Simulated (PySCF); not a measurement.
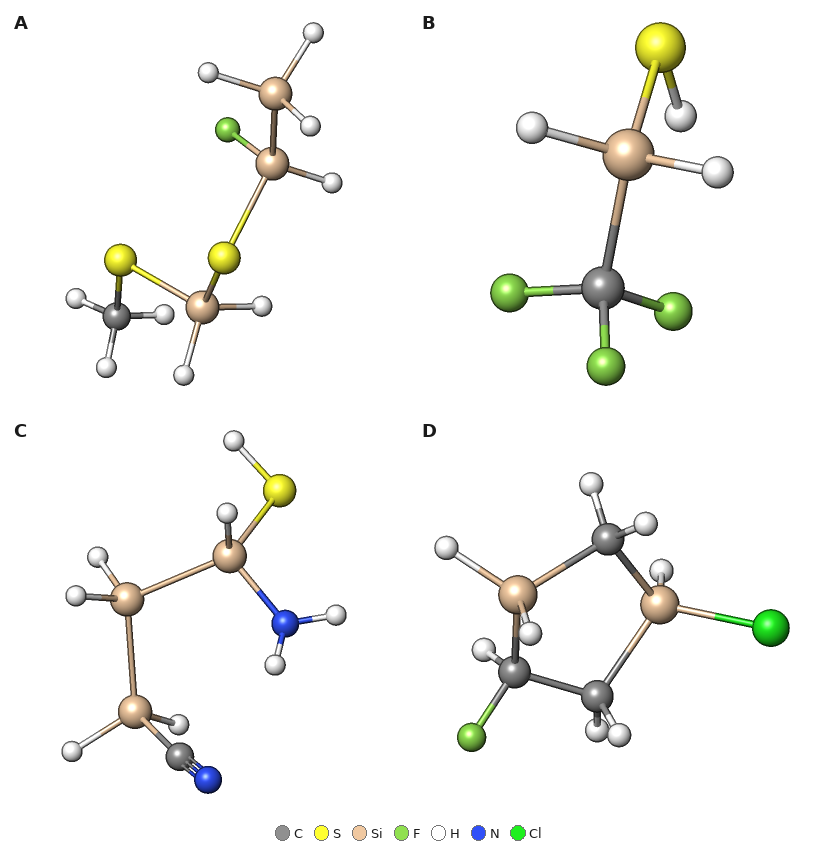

Figure drawn from computed geometries.

```xyz
16
charge 0, multiplicity 1
C     3.8239    0.2152    0.1041
S     2.1964    0.8451    0.6174
Si    1.1387    0.4613   -1.1956
S    -0.8879    1.1070   -1.0698
Si   -1.8699   -0.3260    0.2260
F    -0.9280   -0.5368    1.5211
Si   -3.9159    0.5145    0.8669
H     4.4920    0.3502    0.9478
H     4.1835    0.7810   -0.7494
H     3.7488   -0.8388   -0.1440
H     1.1855   -0.9681   -1.4777
H     1.6883    1.2623   -2.2750
H    -1.6951   -1.6188   -0.4254
H    -4.7388    0.8283   -0.3011
H    -4.6154   -0.5143    1.6430
H    -3.8137    1.7143    1.7004
```

**Which panel shows the molecule in this file?**

A. The file holds CH9FS2Si3, `CS[SiH2]S[Si@@H](F)[SiH3]`.

Run times: 4 timed runs behind this (inputs of 9 to 16 atoms) needed 38 s to 2.2 min of wall time each, on one thread of Arm Neoverse N1. The hosts were shared with other jobs, which can slow a run.
